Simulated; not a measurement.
# CsPbCl3 in I4/mcm, a phase reached by a soft mode: a soft mode frozen in, part 3 of 3

Which phase does CsPbCl3 in I4/mcm, a phase reached by a soft mode fall into along its unstable mode, and how much energy does it gain?

DFT PBE, scalar-relativistic, plane waves, PAW; PAW set soft_1.

So far. Step 5 (Energy along the mode, all amplitudes (two of the runs …): The lowest of the steps tried is at 0.14 Å, 0.08 meV/atom below the parent; the bottom of the well need not coincide with a step. Step 7 (The new phase in its own primitive cell): The largest force component left is 0.14 meV/Å and the pressure is 0.001 GPa, within the tolerances set. The cell now holds 36.83 Å³/atom.

The structure was built from a prototype and need not be the compound's stable phase.

## (8) Modes of the new phase

A relaxed structure may still be a saddle point, so its zone-centre modes are computed. The response to a homogeneous field gives the Born charges and the dielectric tensor.

File input.yaml:

```yaml
crystal:
  lattice:
    - [7.0004749978, -4.0097979879, 0.0]
    - [7.0004749978, 4.0097979879, 0.0]
    - [-4.4793597075, 0.0, 6.5603487143]
  atoms:
    - { symbol: Cs, position: [0.2391729349, 0.7608270651, 0.25] }
    - { symbol: Cs, position: [0.7608270651, 0.2391729349, 0.75] }
    - { symbol: Pb, position: [0.5, 0.0, 0.0] }
    - { symbol: Pb, position: [0.0, 0.5, 0.5] }
    - { symbol: Cl, position: [0.6839378465, 0.7963084292, 0.6830606309] }
    - { symbol: Cl, position: [0.3160621535, 0.2036915708, 0.3169393691] }
    - { symbol: Cl, position: [0.2237844287, 0.7762155713, 0.75] }
    - { symbol: Cl, position: [0.7762155713, 0.2237844287, 0.25] }
    - { symbol: Cl, position: [0.2036915708, 0.3160621535, 0.8169393691] }
    - { symbol: Cl, position: [0.7963084292, 0.6839378465, 0.1830606309] }
kpoints:
  mp_grid: { grid: [6, 6, 6] }
hamiltonian:
  xc: pbe
  pseudopotentials: { kind: paw, paw: { folder: soft_1 } }
scf:
  occupations: { method: fixed }
output:
  eigenvalues: true
phonons:
  method: dfpt
  dielectric: true
  rigid_motions: translations
```

Launch:

```
> dft run input.yaml --threads 8 --pin off --max-ram 16384MiB --backend cpu --events-out ev --progress --plain --runs-dir out
```

Numbers of over 12 decimals in the logs are rounded to 6 here.

The log of the run:

```text
[...]
Crystal: 10 atoms, lattice volume = 368.304 Å³
Basis set: ecut = 420 eV, 7215 PW (Γ), exchange–correlation on 108×108×108 points (8 copies of the dense FFT grid, shifted against one another)
Bands: 54, of which v1, the nominal top of the filled ones, is band 44 counted from 1 (43 counted from 0)
Symmetry: 4 space group operations
k-points: 112 of 216 (irreducible under 1 space group operation, time reversal used)
[...]
SCF iter   1: F=—  HF=-41654.239786 eV  |F-HF|=—  |Δ(HF+E_count)|=         —  Δρ=2.31e-2  dr2=4.82e0  ethr=3.10e-3  ⟨swp⟩=6.2  Hψ=22899  notcnv=0  defer=764
[...]
SCF iter  11: F=-41651.921800 eV  HF=-41651.921800 eV  |F-HF|=2.91e-11  |Δ(HF+E_count)|=  1.02e-10  Δρ=8.63e-8  dr2=4.36e-11  ethr=1.00e-12  ⟨swp⟩=22.0  Hψ=51858  notcnv=0
SCF 1 converged in 11 iterations: F = -41651.921800 eV  dr2 = 4.36e-11
[...]
NSCF: frozen V_eff on 3 k-points
[...]
Bands: 45, of which v1, the nominal top of the filled ones, is band 44 counted from 1 (43 counted from 0)
k-points: 63 of 216
[...]
Eigensolver: Dense (63 Hₖ)
SCF iter   1: F=—  HF=-41651.740450 eV  |F-HF|=—  |Δ(HF+E_count)|=         —  Δρ=3.00e-4  dr2=1.22e-4  ethr=1.00e-1
[...]
SCF iter   5: F=-41651.740534 eV  HF=-41651.740534 eV  |F-HF|=3.16e-9  |Δ(HF+E_count)|=   1.42e-7  Δρ=8.42e-7  dr2=6.02e-9  ethr=1.15e-10
SCF 1 converged in 5 iterations: F = -41651.740534 eV  dr2 = 6.02e-9
[...]
SCF converged after 11 iterations
Free energy (F): -41651.921800 eV
[...]
Internal energy: -41651.921800 eV  (E = F + TS)
E sigma→0 (E₀):  -41651.921800 eV
Fermi energy:    3.013656 eV
[...]
--- Band table (eV; the first three rows and the last of 112) ---
  k-point 0: bands = [... 40 lower, 1.4170, 1.4431, 1.4644, 3.0137, 5.4399, 5.6003, 5.6382, 7.2359, ... 6 higher]
  k-point 1: bands = [... 40 lower, 1.4106, 1.4138, 1.4968, 2.7147, 5.7037, 5.8391, 5.8731, 7.4117, ... 6 higher]
  k-point 2: bands = [... 40 lower, 1.3592, 1.3658, 1.5231, 2.1103, 6.3078, 6.3772, 6.5274, 7.6991, ... 6 higher]
  k-point 111: bands = [... 40 lower, 1.3066, 1.3066, 1.7026, 1.7026, 7.1175, 7.1175, 7.1796, 7.1796, ... 6 higher]
[...]
ASR residual: 1.274e-4 → 0.000e0 eV/Å²; symmetrization residual: 2.685e-5 eV/Å²
[...]
ε∞ (high-frequency dielectric tensor):
        3.659013     0.000000     0.086551
        0.000000     3.575039     0.000000
        0.086551     0.000000     3.618550
[...]
Born effective charges Z* (e; rows j = field, columns β = displacement):
    site 0:
         1.32688   -0.00000    0.07008
        -0.00000    1.25800    0.00000
         0.06568    0.00000    1.30170
    site 1:
         1.32688   -0.00000    0.07008
        -0.00000    1.25800    0.00000
         0.06568    0.00000    1.30170
    site 2:
         3.71126    0.04419    0.05602
        -0.18619    3.73926    0.33095
         0.06111   -0.40250    3.73394
    site 3:
         3.71126   -0.04419    0.05602
         0.18619    3.73926   -0.33095
         0.06111    0.40250    3.73394
    site 4:
        -1.18707    0.75411    0.59708
         0.74041   -2.11079   -1.05269
         0.58723   -1.05960   -1.68325
    site 5:
        -1.18707    0.75411    0.59708
         0.74041   -2.11079   -1.05269
         0.58723   -1.05960   -1.68325
    site 6:
        -2.66399   -0.00000   -1.32026
        -0.00000   -0.77568    0.00000
        -1.30126    0.00000   -1.66913
    site 7:
        -2.66399   -0.00000   -1.32026
        -0.00000   -0.77568    0.00000
        -1.30126    0.00000   -1.66913
    site 8:
        -1.18707   -0.75411    0.59708
        -0.74041   -2.11079    1.05269
         0.58723    1.05960   -1.68325
    site 9:
        -1.18707   -0.75411    0.59708
        -0.74041   -2.11079    1.05269
         0.58723    1.05960   -1.68325
  Z* charge neutrality: 2.168e-2 e pre-enforcement
[...]
optical modes at Γ without the LO–TO term, one row a degenerate level:
      ω (cm⁻¹)  modes    IR ((D/Å)²/amu)
        -12.78      1             0.0000
         28.16      1             0.8556
         28.23      1             0.0000
         37.22      1             0.2960
         37.93      1             0.0000
         39.67      1             0.0000
         44.74      1             0.0289
[...]
optical modes at Γ + LO–TO along q̂ = [1.0000, 0.0000, 0.0000]:
      ω (cm⁻¹)  modes    IR ((D/Å)²/amu)
[...]
optical modes at Γ + LO–TO along q̂ = [0.0000, 1.0000, 0.0000]:
      ω (cm⁻¹)  modes    IR ((D/Å)²/amu)
[...]
optical modes at Γ + LO–TO along q̂ = [0.0000, 0.0000, 1.0000]:
      ω (cm⁻¹)  modes    IR ((D/Å)²/amu)
[...]
87.58      1             0.0493
         89.79      1             0.0000
         90.01      1            13.6617
         92.74      1             8.9556
         94.46      1             0.0000
         94.72      1             1.7055
         94.95      1             5.3106
        103.62      1             0.0000
        180.70      1             0.0000
        181.06      1             0.0000
        201.93      1            20.7177
        233.41      1             0.0000
```

Run time: 14 min. Hardware: 8 threads of Arm Neoverse V1, shared host; peak memory 9.4 GiB.

Numbers from this step:

| Item | Value |
| --- | --- |
| sum-rule residual before enforcement | 1.27e-4 eV/Å² |
| miss of the charge sum rule | 0.02168 e |
| estimated error of the dielectric tensor | 0.01175 |
| estimated error of the Born charges | 0.01882 e |
| point group | 2/m |
| highest optical mode at the zone centre (no LO-TO term) | 233.4 cm⁻¹ |
| lowest optical zone-centre mode | -12.78 cm⁻¹ |
| mean high-frequency dielectric constant | 3.617 |
| largest Born charge (third of the trace) | 3.728 e |
| top of the zone-centre spectrum with the field | 233.4 cm⁻¹ |

Without the LO-TO term. Patterns of degenerate modes are one choice out of their space. Modes at Γ, with each element's share of the kinetic energy (negative means imaginary):

```csv
mode,frequency (cm⁻¹),symmetry,Cs %,Pb %,Cl %
1,-12.8,Bg,30,0,70
2,0.0,acoustic,30,46,24
3,0.0,acoustic,30,46,24
4,0.0,acoustic,30,46,24
5,28.2,Bu,62,14,25
6,28.2,Ag,30,0,70
7,37.2,Au,68,25,6
8,37.9,Bg,78,0,22
9,39.7,Ag,69,0,31
10,44.7,Bu,58,31,11
11,47.2,Bg,91,0,9
12,51.6,Bu,12,17,71
13,54.2,Au,0,7,93
14,60.2,Bu,0,41,59
15,62.2,Au,1,35,64
16,69.3,Ag,1,0,99
17,72.8,Au,1,13,86
18,73.5,Bu,9,23,69
19,87.6,Au,0,97,3
20,89.5,Bu,0,10,89
21,89.8,Bg,0,0,100
22,92.7,Au,0,9,91
23,94.3,Bu,0,18,82
24,94.5,Ag,0,0,100
25,95.0,Au,0,66,34
26,96.2,Bu,0,53,47
27,103.6,Bg,0,0,100
28,180.7,Ag,0,0,100
29,181.1,Bg,0,0,100
30,233.4,Bg,0,0,100
```

Optical modes at the zone centre, without and with the macroscopic field of the longitudinal modes; each column is sorted by frequency, so a row need not hold one and the same mode. Modes with and without the field, by row:

```csv
rank among optical modes,no field (cm⁻¹),"q along (1, 0, 0) (cm⁻¹)","q along (0, 1, 0) (cm⁻¹)","q along (0, 0, 1) (cm⁻¹)"
1,-12.8,-12.8,-12.8,-12.8
2,28.2,28.2,28.2,28.2
3,28.2,29.5,28.2,30.3
4,37.2,37.2,37.9,37.2
5,37.9,37.9,38,37.9
6,39.7,39.7,39.7,39.7
7,44.7,44.8,44.7,44.8
8,47.2,47.2,47.2,47.2
9,51.6,51.6,51.6,52.4
10,54.2,54.2,54.5,54.2
11,60.2,61.8,60.2,62.2
12,62.2,62.2,69.3,62.7
13,69.3,69.3,71.5,69.3
14,72.8,72.8,73,72.8
15,73.5,76.5,73.5,80
16,87.6,87.6,87.6,87.6
17,89.5,89.8,89.5,89.8
18,89.8,92.7,89.8,90
19,92.7,93.5,94.1,92.7
20,94.3,94.5,94.3,94.5
21,94.5,95,94.5,94.7
22,95,96.2,96.2,95
23,96.2,103.6,103.6,103.6
24,103.6,180.7,180.7,180.7
25,180.7,181.1,181.1,181.1
26,181.1,202.6,201.1,201.9
27,233.4,233.4,233.4,233.4
```

Born charge (rows field, columns displacement) (e), principal values of the symmetric part by kind of site:

```csv
atom,atoms with these values,low,middle,high,mean
Cs1,2,1.25,1.26,1.38,1.30
Pb3,2,3.64,3.70,3.84,3.73
Cl5,4,-3.39,-0.82,-0.77,-1.66
Cl7,2,-3.57,-0.78,-0.76,-1.70
```

In full for Cs1:

```
1.33 0.00 0.07
0.00 1.26 0.00
0.07 0.00 1.30
```

High-frequency dielectric tensor:

```
3.66 0.00 0.09
0.00 3.58 0.00
0.09 0.00 3.62
```

Transverse modes; imaginary modes are left out. Lines of the infrared spectrum (strongest = 100):

```csv
position (cm⁻¹),lines merged,relative intensity
28,2,5.9
37,1,2.0
38,1,0.0
40,1,0.0
45,1,0.2
47,1,0.0
52,1,3.8
54,1,1.6
60,1,21
62,1,38
69,1,0.0
73,1,0.1
74,1,55
88,1,0.3
90,2,100
93,1,61
94,2,36
95,1,36
96,1,66
104,1,0.0
181,2,0.0
233,1,0.0
```

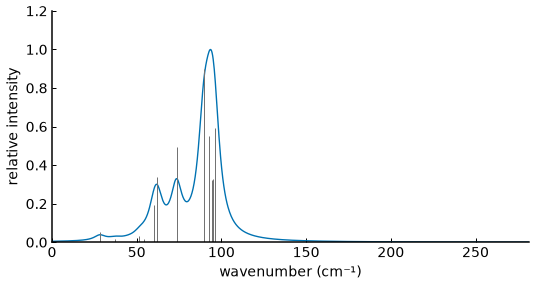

The infrared spectrum, broadened with Lorentzians of width 8 cm⁻¹; bars mark the lines.

Before it was imposed, the acoustic sum rule was missed by 1.3e-4 eV/Å² and the charge sum rule by 0.022 e. Small misses are needed for a sound result but don't prove that mesh and cutoff are converged. The lowest optical mode is imaginary, 12.8i cm⁻¹, so the energy falls along it.

## (9) Summary of results

- unstable mode of the parent: q = (0, 0, 0), 16i cm⁻¹
- depth at the lowest point sampled: 0.08 meV/atom
- largest atomic shift at that point: 0.14 Å
- space group reached (within 0.01 Å): C2/c
- energy gained over the parent (first relaxation, on the mesh of the frozen mode): 0.162 meV/atom
- volume per atom, phase reached: 36.8 Å³
- gap on the k-mesh, phase reached: 2.43 eV
- lowest optical zone-centre mode, phase reached: -12.8 cm⁻¹
- highest optical mode at the zone centre (no LO-TO term), phase reached: 233 cm⁻¹

In words: Along this mode the structure falls into C2/c, 0.162 meV/atom below the parent. At the parent's cell the well is 0.08 meV/atom deep on the steps tried, with its lowest point at a shift of 0.14 Å. Relaxing atoms and cell changes the gain by +0.08 meV/atom against the lowest step (energies at zero smearing). The new phase still has an imaginary mode at the zone centre of its cell, so it is a saddle point on the way to a lower structure. How so shallow a well moves with the k mesh was not tested. Of the 2 patterns followed to their end from this parent, this one ends 0.0956 meV/atom above the lowest, C2/m. Another end point lies within 1 meV/atom; how such a difference moves with mesh and cutoff was not tested. Each path keeps the symmetry of its pattern, so a lower phase may lie along a pattern not tried. Spin-orbit coupling is left out, which can matter for the heavy elements here. The starting cell was built on a prototype and not taken from a measurement, so the phase need not exist.

[Logs are printed without paths, hosts, clocks, repeated set-up lines and the standing remarks that a program may print on its own settings, such as how far it seeks lower states.]

[Hosts, paths, dates, database ids (printed as entryN), source tags and the programs' standing remarks are cut or masked in the printed files.]
